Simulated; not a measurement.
Geometry relaxation of CdPbCl₄ (part 1 of 3)

CdPbCl₄ (P1, 6 atoms in the cell), computed with DFT, PBEsol, plane waves, PAW, no spin polarisation.

The structure was built on a prototype by a generator; it need not be a known phase. Figures and captions count atoms from 1; the log counts them from 0 in places.

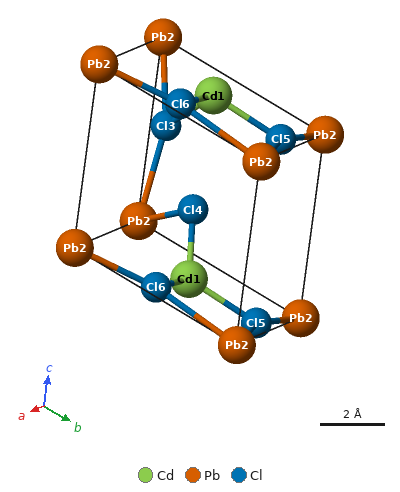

*The input geometry (ball-and-stick view of the cell of the calculation, set on other vectors, seen slightly off an axis; atoms are numbered from 1 in the order of the input). An atom can appear more than once, as a periodic image.*

### Key numbers

```tsv
quantity	value
outcome	converged
space group (tolerance 0.01 Å)	P1 (1)
electrons treated	62
free energy	−24188.4804 eV
Fermi energy	4.078 eV
pressure	0.01 GPa
final volume	185.38 Å³
largest force (length of the vector) at the end	0.010 eV/Å
final cell	a = 7.386 Å, b = 7.200 Å, c = 5.493 Å, α = 105.80°, β = 115.88°, γ = 118.04°
hardware	2 threads of Intel Xeon (Sapphire Rapids), 32 GiB of memory available, shared host
wall time	4.9 min (CPU time 9.5 min)
peak memory	0.59 GiB
```

Spin–orbit coupling is left out, which matters for Pb.

### Input file
```yaml
crystal:
  lattice:
    - [-3.7274062492, 3.3424081997, 3.3533930714]
    - [3.6922947546, -3.2891013125, 3.261398473]
    - [3.7275030706, 3.2892108715, -3.3006837642]
  atoms:
    - { symbol: Cd, position: [0.033448408, 0.5092768213, 0.51418032] }
    - { symbol: Pb, position: [0.0119943366, -0.0198895923, -0.005747096] }
    - { symbol: Cl, position: [0.5930792341, 0.5062386642, 0.4730611502] }
    - { symbol: Cl, position: [0.3929708142, 0.8785927898, 0.907291486] }
    - { symbol: Cl, position: [1.005193096, 0.5137206609, 0.079211927] }
    - { symbol: Cl, position: [0.0212569855, 0.1053295945, 0.5491424191] }
kpoints:
  mp_grid: { grid: [4, 4, 4] }
hamiltonian:
  xc: pbesol
scf:
  occupations: { method: fermi_dirac, width: 0.05 }
relax:
  f_tol: 0.01
  cell: {}
  max_steps: 120
```

Command:
```bash
dft run input.yaml --threads 2 --pin off --max-ram 2211MiB --backend cpu --events-out ev --progress --plain --runs-dir out
```

### Log
```
Engine: dft, x86_64-unknown-linux-gnu
Pseudopotentials: kind: paw
Pseudopotential: Cd, paw, valence charge 20, recommended cutoff 420 eV (normal), Cd.paw
Pseudopotential: Pb, paw, valence charge 14, recommended cutoff 420 eV (normal), Pb.paw
Pseudopotential: Cl, paw, valence charge 7, recommended cutoff 420 eV (normal), Cl.paw
Functional definition: PBEsol
  exchange = pbesol_x
  correlation = pbesol_c
Crystal: 6 atoms, lattice volume = 162.726 Å³
Basis set: ecut = 420 eV, 3171 PW (Γ), exchange–correlation on 90×80×80 points (8 copies of the dense FFT grid, shifted against one another)
Bands: 38, of which v1, the nominal top of the filled ones, is band 31 counted from 1 (30 counted from 0)
Symmetry: 1 space group operations
Space group: P1 (ITA 1), of the structure as read, at distance tolerance 5.5e-5 Å
k-points: 36 of 64 (time reversal used)
Non-local potential: Cd, projectors of the file, l = 0: 3, l = 1: 2, l = 2: 2, l = 3: 1
Non-local potential: Pb, projectors of the file, l = 0: 2, l = 1: 2, l = 2: 2, l = 3: 2
Non-local potential: Cl, projectors of the file, l = 0: 2, l = 1: 2, l = 2: 2
PAW form: soft (Blöchl's): semilocal exchange-correlation on the pseudo side does not see the compensation charge
PAW frozen core: Cd, regenerated for the run's functional, and the local potential with it (the file was generated under x = pbe(κ = 0.804, μ = 0.2195149727645171), c = pbe(β = 0.06672455060314922))
PAW frozen core: Pb, regenerated for the run's functional, and the local potential with it (the file was generated under x = pbe(κ = 0.804, μ = 0.2195149727645171), c = pbe(β = 0.06672455060314922))
PAW frozen core: Cl, regenerated for the run's functional, and the local potential with it (the file was generated under x = pbe(κ = 0.804, μ = 0.2195149727645171), c = pbe(β = 0.06672455060314922))
PAW one-centre angular grid: Cd, 590 points (default); XC on 64 Gauss nodes
PAW one-centre angular grid: Pb, 590 points (default); XC on 64 Gauss nodes
PAW one-centre angular grid: Cl, 110 points (default); XC on 64 Gauss nodes
Initial density: superposition of atomic densities (neutral atoms: chi_scale 0, normalization atom), corrected by the library's trained network
Initial wavefunctions: pseudopotential atomic-orbital guess
Functional: x = pbesol(κ = 0.804, μ = 0.12345679012345678), c = pbesol(β = 0.046)
SCF iter   1: F=—  HF=-24188.085572 eV  |F-HF|=—  |Δ(HF+E_count)|=         —  Δρ=4.33e-3  dr2=4.12e-2  ethr=1.77e-3  ⟨swp⟩=8.9  Hψ=6400  notcnv=0
preconditioner: auto → Resta (q_TF=auto, 2.323 Å⁻¹)  ε∞=3.7  [insulator: Δε(μ)=3.005 eV  Ē_g=13.068 eV  σ=0.050 eV  W_gap=1.00  n_scr=42 (ndim 8)  ℏωp=21.4 eV  f_vac=0.125  D(μ)=0.00/eV (n_scr^D=0)  ε∞_Penn≈3.7]
SCF iter   2: F=—  HF=-24188.075874 eV  |F-HF|=—  |Δ(HF+E_count)|=   9.70e-3  Δρ=1.67e-3  dr2=5.85e-3  ethr=6.64e-5  ⟨swp⟩=2.4  Hψ=2369  notcnv=0  defer=42
SCF iter   3: F=—  HF=-24188.074774 eV  |F-HF|=—  |Δ(HF+E_count)|=   1.10e-3  Δρ=4.18e-4  dr2=1.95e-4  ethr=9.44e-6  ⟨swp⟩=2.1  Hψ=1802  notcnv=0  defer=42
SCF iter   4: F=—  HF=-24188.074886 eV  |F-HF|=—  |Δ(HF+E_count)|=   1.11e-4  Δρ=1.17e-4  dr2=2.47e-5  ethr=3.14e-7  ⟨swp⟩=2.3  Hψ=2085  notcnv=0  defer=42
SCF iter   5: F=—  HF=-24188.075012 eV  |F-HF|=—  |Δ(HF+E_count)|=   1.27e-4  Δρ=3.66e-5  dr2=2.08e-6  ethr=3.99e-8  ⟨swp⟩=2.0  Hψ=2015  notcnv=0  defer=42
SCF iter   6: F=—  HF=-24188.075015 eV  |F-HF|=—  |Δ(HF+E_count)|=   3.04e-6  Δρ=1.43e-5  dr2=3.56e-7  ethr=3.35e-9  ⟨swp⟩=2.0  Hψ=2342  notcnv=0  defer=42
SCF iter   7: F=-24188.075016 eV  HF=-24188.075016 eV  |F-HF|=1.16e-7  |Δ(HF+E_count)|=   8.93e-7  Δρ=3.39e-6  dr2=3.64e-8  ethr=1.61e-10  ⟨swp⟩=4.6  Hψ=4613  notcnv=0
SCF 1 converged in 7 iterations: F = -24188.075016 eV  dr2 = 3.64e-8
  greatest PAW one-centre occupation: 1.000 electrons in one spin orbital (limit 2), on the Cd atom at site 0 (counted from 0), in its partial waves of l = 0
relax step   1: F+E_penalty+E_count = -24188.07501644 eV  Δ(F+E_penalty+E_count) = +0.000e0 eV  max|allowed force component| = 1.487e0 eV/Å  Δτ_max = 0.0000 Å  P = +1.780 GPa  Ω = 162.726 Å³  (7 SCF iters, dr2 threshold 1.00e-7 eV, accepted)
Crystal: 6 atoms, lattice volume = 165.831 Å³
Basis set: ecut = 420 eV, 3223 PW (Γ), exchange–correlation on 90×80×80 points (8 copies of the dense FFT grid, shifted against one another)
Initial density: handed on by an earlier stage of this run
Initial wavefunctions: those handed on with the density
iter 1 solved again at ethr=8.51e-5 eV; its pass at ethr=3.10e-3 eV (dr2=5.27e-2 eV) is discarded
SCF iter   1: F=—  HF=-24188.332424 eV  |F-HF|=—  |Δ(HF+E_count)|=         —  Δρ=6.90e-3  dr2=5.30e-2  ethr=8.51e-5  ⟨swp⟩=1.6  Hψ=7212  notcnv=0
preconditioner: auto → Resta (q_TF=auto, 2.316 Å⁻¹)  ε∞=3.7  [insulator: Δε(μ)=3.149 eV  Ē_g=12.989 eV  σ=0.050 eV  W_gap=1.00  n_scr=42 (ndim 8)  ℏωp=21.2 eV  f_vac=0.125  D(μ)=0.00/eV (n_scr^D=0)  ε∞_Penn≈3.7]
SCF iter   2: F=—  HF=-24188.320554 eV  |F-HF|=—  |Δ(HF+E_count)|=   1.19e-2  Δρ=3.32e-3  dr2=9.75e-3  ethr=8.51e-5  ⟨swp⟩=3.0  Hψ=2540  notcnv=0
SCF iter   3: F=—  HF=-24188.319032 eV  |F-HF|=—  |Δ(HF+E_count)|=   1.52e-3  Δρ=6.24e-4  dr2=5.78e-4  ethr=1.57e-5  ⟨swp⟩=2.0  Hψ=1801  notcnv=0
SCF iter   4: F=—  HF=-24188.319205 eV  |F-HF|=—  |Δ(HF+E_count)|=   1.74e-4  Δρ=1.44e-4  dr2=4.32e-5  ethr=9.32e-7  ⟨swp⟩=2.7  Hψ=2380  notcnv=0
SCF iter   5: F=—  HF=-24188.319219 eV  |F-HF|=—  |Δ(HF+E_count)|=   1.34e-5  Δρ=6.14e-5  dr2=7.00e-6  ethr=6.97e-8  ⟨swp⟩=2.0  Hψ=2448  notcnv=0
SCF iter   6: F=—  HF=-24188.319224 eV  |F-HF|=—  |Δ(HF+E_count)|=   5.08e-6  Δρ=2.29e-5  dr2=9.47e-7  ethr=1.13e-8  ⟨swp⟩=2.0  Hψ=2447  notcnv=0
SCF iter   7: F=-24188.319225 eV  HF=-24188.319224 eV  |F-HF|=2.27e-7  |Δ(HF+E_count)|=   8.39e-7  Δρ=6.41e-6  dr2=9.88e-8  ethr=9.68e-10  ⟨swp⟩=4.0  Hψ=4392  notcnv=0
SCF 2 converged in 7 iterations: F = -24188.319225 eV  dr2 = 9.88e-8
relax step   2: F+E_penalty+E_count = -24188.31922471 eV  Δ(F+E_penalty+E_count) = -2.442e-1 eV  max|allowed force component| = 3.582e-1 eV/Å  Δτ_max = 0.1949 Å  P = -0.040 GPa  Ω = 165.831 Å³  energy of the carried Pulay correction = -2.378e-4 eV  (7 SCF iters, dr2 threshold 6.00e-7 eV, accepted)
[... from here on the SCF iterations and repeated set-up lines of each step are left out, up to the last step ...]
SCF 3 converged in 6 iterations: F = -24188.356781 eV  dr2 = 5.89e-7
relax step   3: F+E_penalty+E_count = -24188.35678148 eV  Δ(F+E_penalty+E_count) = -3.756e-2 eV  max|allowed force component| = 1.359e-1 eV/Å  Δτ_max = 0.0754 Å  P = -0.194 GPa  Ω = 163.718 Å³  energy of the carried Pulay correction = -7.643e-5 eV  (6 SCF iters, dr2 threshold 6.00e-7 eV, accepted)
SCF 4 converged in 7 iterations: F = -24188.376384 eV  dr2 = 1.57e-7
relax step   4: F+E_penalty+E_count = -24188.37638409 eV  Δ(F+E_penalty+E_count) = -1.960e-2 eV  max|allowed force component| = 7.728e-2 eV/Å  Δτ_max = 0.2000 Å  P = +0.143 GPa  Ω = 165.054 Å³  energy of the carried Pulay correction = -1.787e-4 eV  (7 SCF iters, dr2 threshold 6.00e-7 eV, accepted)
SCF 5 converged in 6 iterations: F = -24188.373948 eV  dr2 = 3.55e-7
relax step   5: F+E_penalty+E_count = -24188.37394847 eV  Δ(F+E_penalty+E_count) = +2.436e-3 eV  max|allowed force component| = 1.031e-1 eV/Å  Δτ_max = 0.0644 Å  P = +0.367 GPa  Ω = 165.629 Å³  energy of the carried Pulay correction = -2.225e-4 eV  (6 SCF iters, dr2 threshold 5.97e-7 eV, rejected (line search))
SCF 6 converged in 10 iterations: F = -24188.381354 eV  dr2 = 3.18e-11
relax step   6: F+E_penalty+E_count = -24188.38135416 eV  Δ(F+E_penalty+E_count) = -4.970e-3 eV  max|allowed force component| = 2.689e-2 eV/Å  Δτ_max = 0.0311 Å  P = -0.021 GPa  Ω = 166.637 Å³  energy of the carried Pulay correction = -2.988e-4 eV  (10 SCF iters, accepted)
SCF 7 converged in 7 iterations: F = -24188.385860 eV  dr2 = 2.03e-8
relax step   7: F+E_penalty+E_count = -24188.38586034 eV  Δ(F+E_penalty+E_count) = -4.506e-3 eV  max|allowed force component| = 1.466e-2 eV/Å  Δτ_max = 0.0622 Å  P = +0.045 GPa  Ω = 168.261 Å³  energy of the carried Pulay correction = -4.208e-4 eV  (7 SCF iters, dr2 threshold 4.52e-8 eV, accepted)
SCF 8 converged in 8 iterations: F = -24188.387285 eV  dr2 = 1.10e-8
relax step   8: F+E_penalty+E_count = -24188.38728455 eV  Δ(F+E_penalty+E_count) = -1.424e-3 eV  max|allowed force component| = 1.253e-1 eV/Å  Δτ_max = 0.1022 Å  P = +0.312 GPa  Ω = 171.523 Å³  energy of the carried Pulay correction = -6.623e-4 eV  (8 SCF iters, dr2 threshold 4.38e-8 eV, accepted)
SCF 9 converged in 6 iterations: F = -24188.390805 eV  dr2 = 1.35e-7
relax step   9: F+E_penalty+E_count = -24188.39080510 eV  Δ(F+E_penalty+E_count) = -3.521e-3 eV  max|allowed force component| = 3.601e-2 eV/Å  Δτ_max = 0.0431 Å  P = +0.071 GPa  Ω = 171.026 Å³  energy of the carried Pulay correction = -6.259e-4 eV  (6 SCF iters, dr2 threshold 6.00e-7 eV, accepted)
SCF 10 converged in 7 iterations: F = -24188.404348 eV  dr2 = 9.56e-8
relax step  10: F+E_penalty+E_count = -24188.40434754 eV  Δ(F+E_penalty+E_count) = -1.354e-2 eV  max|allowed force component| = 1.763e-2 eV/Å  Δτ_max = 0.1357 Å  P = +0.029 GPa  Ω = 175.295 Å³  energy of the carried Pulay correction = -9.358e-4 eV  (7 SCF iters, dr2 threshold 1.22e-7 eV, accepted)
SCF 11 converged in 7 iterations: F = -24188.406823 eV  dr2 = 3.29e-8
relax step  11: F+E_penalty+E_count = -24188.40682271 eV  Δ(F+E_penalty+E_count) = -2.475e-3 eV  max|allowed force component| = 8.063e-2 eV/Å  Δτ_max = 0.0576 Å  P = +0.164 GPa  Ω = 177.595 Å³  energy of the carried Pulay correction = -1.100e-3 eV  (7 SCF iters, dr2 threshold 8.41e-8 eV, accepted)
SCF 12 converged in 6 iterations: F = -24188.412185 eV  dr2 = 1.37e-7
relax step  12: F+E_penalty+E_count = -24188.41218516 eV  Δ(F+E_penalty+E_count) = -5.362e-3 eV  max|allowed force component| = 6.270e-2 eV/Å  Δτ_max = 0.0486 Å  P = -0.025 GPa  Ω = 179.337 Å³  energy of the carried Pulay correction = -1.222e-3 eV  (6 SCF iters, dr2 threshold 5.40e-7 eV, accepted)
SCF 13 converged in 7 iterations: F = -24188.416969 eV  dr2 = 3.81e-8
relax step  13: F+E_penalty+E_count = -24188.41696854 eV  Δ(F+E_penalty+E_count) = -4.783e-3 eV  max|allowed force component| = 8.560e-2 eV/Å  Δτ_max = 0.0762 Å  P = -0.208 GPa  Ω = 181.578 Å³  energy of the carried Pulay correction = -1.378e-3 eV  (7 SCF iters, dr2 threshold 2.46e-7 eV, accepted)
SCF 14 converged in 7 iterations: F = -24188.424002 eV  dr2 = 3.57e-8
relax step  14: F+E_penalty+E_count = -24188.42400176 eV  Δ(F+E_penalty+E_count) = -7.033e-3 eV  max|allowed force component| = 7.585e-2 eV/Å  Δτ_max = 0.1103 Å  P = -0.278 GPa  Ω = 182.441 Å³  energy of the carried Pulay correction = -1.438e-3 eV  (7 SCF iters, dr2 threshold 4.58e-7 eV, accepted)
SCF 15 converged in 6 iterations: F = -24188.428174 eV  dr2 = 2.06e-7
relax step  15: F+E_penalty+E_count = -24188.42817412 eV  Δ(F+E_penalty+E_count) = -4.172e-3 eV  max|allowed force component| = 1.513e-1 eV/Å  Δτ_max = 0.0872 Å  P = -0.035 GPa  Ω = 180.587 Å³  energy of the carried Pulay correction = -1.309e-3 eV  (6 SCF iters, dr2 threshold 5.20e-7 eV, accepted)
SCF 16 converged in 7 iterations: F = -24188.435435 eV  dr2 = 1.26e-7
relax step  16: F+E_penalty+E_count = -24188.43543527 eV  Δ(F+E_penalty+E_count) = -7.261e-3 eV  max|allowed force component| = 2.142e-1 eV/Å  Δτ_max = 0.1251 Å  P = +0.250 GPa  Ω = 178.051 Å³  energy of the carried Pulay correction = -1.132e-3 eV  (7 SCF iters, dr2 threshold 6.00e-7 eV, accepted)
SCF 17 converged in 7 iterations: F = -24188.422270 eV  dr2 = 6.79e-8
relax step  17: F+E_penalty+E_count = -24188.42227031 eV  Δ(F+E_penalty+E_count) = +1.316e-2 eV  max|allowed force component| = 2.812e-1 eV/Å  Δτ_max = 0.1262 Å  P = -0.160 GPa  Ω = 177.489 Å³  energy of the carried Pulay correction = -1.092e-3 eV  (7 SCF iters, dr2 threshold 6.00e-7 eV, rejected (line search))
SCF 18 converged in 10 iterations: F = -24188.447189 eV  dr2 = 4.70e-11
relax step  18: F+E_penalty+E_count = -24188.44718941 eV  Δ(F+E_penalty+E_count) = -1.175e-2 eV  max|allowed force component| = 1.514e-2 eV/Å  Δτ_max = 0.0631 Å  P = -0.005 GPa  Ω = 178.963 Å³  energy of the carried Pulay correction = -1.196e-3 eV  (10 SCF iters, accepted)
SCF 19 converged in 7 iterations: F = -24188.448110 eV  dr2 = 5.51e-9
relax step  19: F+E_penalty+E_count = -24188.44810989 eV  Δ(F+E_penalty+E_count) = -9.205e-4 eV  max|allowed force component| = 6.382e-3 eV/Å  Δτ_max = 0.0392 Å  P = +0.014 GPa  Ω = 178.995 Å³  energy of the carried Pulay correction = -1.198e-3 eV  (7 SCF iters, dr2 threshold 1.43e-8 eV, accepted)
SCF 20 converged in 9 iterations: F = -24188.448156 eV  dr2 = 2.88e-11
relax step  20: F+E_penalty+E_count = -24188.44815628 eV  Δ(F+E_penalty+E_count) = -4.639e-5 eV  max|allowed force component| = 1.136e-2 eV/Å  Δτ_max = 0.0201 Å  P = -0.021 GPa  Ω = 179.101 Å³  energy of the carried Pulay correction = -1.206e-3 eV  (9 SCF iters, accepted)
SCF 21 converged in 5 iterations: F = -24188.448227 eV  dr2 = 7.93e-9
relax step  21: F+E_penalty+E_count = -24188.44822704 eV  Δ(F+E_penalty+E_count) = -7.076e-5 eV  max|allowed force component| = 8.984e-4 eV/Å  Δτ_max = 0.0048 Å  P = -0.001 GPa  Ω = 179.101 Å³  energy of the carried Pulay correction = -1.206e-3 eV  (5 SCF iters, dr2 threshold 8.07e-9 eV, accepted)
SCF 22 converged in 6 iterations: F = -24188.462819 eV  dr2 = 3.82e-11
relax step  22: F+E_penalty+E_count = -24188.46281927 eV  Δ(F+E_penalty+E_count) = -1.459e-2 eV  max|allowed force component| = 1.858e-3 eV/Å  Δτ_max = 0.0000 Å  P = +0.169 GPa  Ω = 179.101 Å³  stress off target by 3.29e-1 GPa  SCF on the basis re-selected at this cell (its energy is not comparable with the rows above)  (6 SCF iters)
SCF 23 converged in 7 iterations: F = -24188.469506 eV  dr2 = 2.67e-8
relax step  23: F+E_penalty+E_count = -24188.46950633 eV  Δ(F+E_penalty+E_count) = -6.687e-3 eV  max|allowed force component| = 1.565e-2 eV/Å  Δτ_max = 0.0357 Å  P = +0.122 GPa  Ω = 181.304 Å³  energy of the carried Pulay correction = -1.682e-4 eV  (7 SCF iters, dr2 threshold 2.71e-7 eV, accepted)
SCF 24 converged in 7 iterations: F = -24188.475477 eV  dr2 = 1.00e-7
relax step  24: F+E_penalty+E_count = -24188.47547737 eV  Δ(F+E_penalty+E_count) = -5.971e-3 eV  max|allowed force component| = 4.087e-2 eV/Å  Δτ_max = 0.0921 Å  P = -0.032 GPa  Ω = 185.774 Å³  energy of the carried Pulay correction = -5.378e-4 eV  (7 SCF iters, dr2 threshold 1.88e-7 eV, accepted)
SCF 25 converged in 6 iterations: F = -24188.476118 eV  dr2 = 3.44e-8
relax step  25: F+E_penalty+E_count = -24188.47611823 eV  Δ(F+E_penalty+E_count) = -6.409e-4 eV  max|allowed force component| = 4.941e-2 eV/Å  Δτ_max = 0.0185 Å  P = +0.001 GPa  Ω = 185.628 Å³  energy of the carried Pulay correction = -5.266e-4 eV  (6 SCF iters, dr2 threshold 1.04e-7 eV, accepted)
SCF 26 converged in 6 iterations: F = -24188.478182 eV  dr2 = 1.22e-7
relax step  26: F+E_penalty+E_count = -24188.47818186 eV  Δ(F+E_penalty+E_count) = -2.064e-3 eV  max|allowed force component| = 5.303e-3 eV/Å  Δτ_max = 0.0279 Å  P = -0.032 GPa  Ω = 185.584 Å³  energy of the carried Pulay correction = -5.276e-4 eV  (6 SCF iters, dr2 threshold 1.53e-7 eV, accepted)
SCF 27 converged in 7 iterations: F = -24188.478340 eV  dr2 = 1.28e-9
```
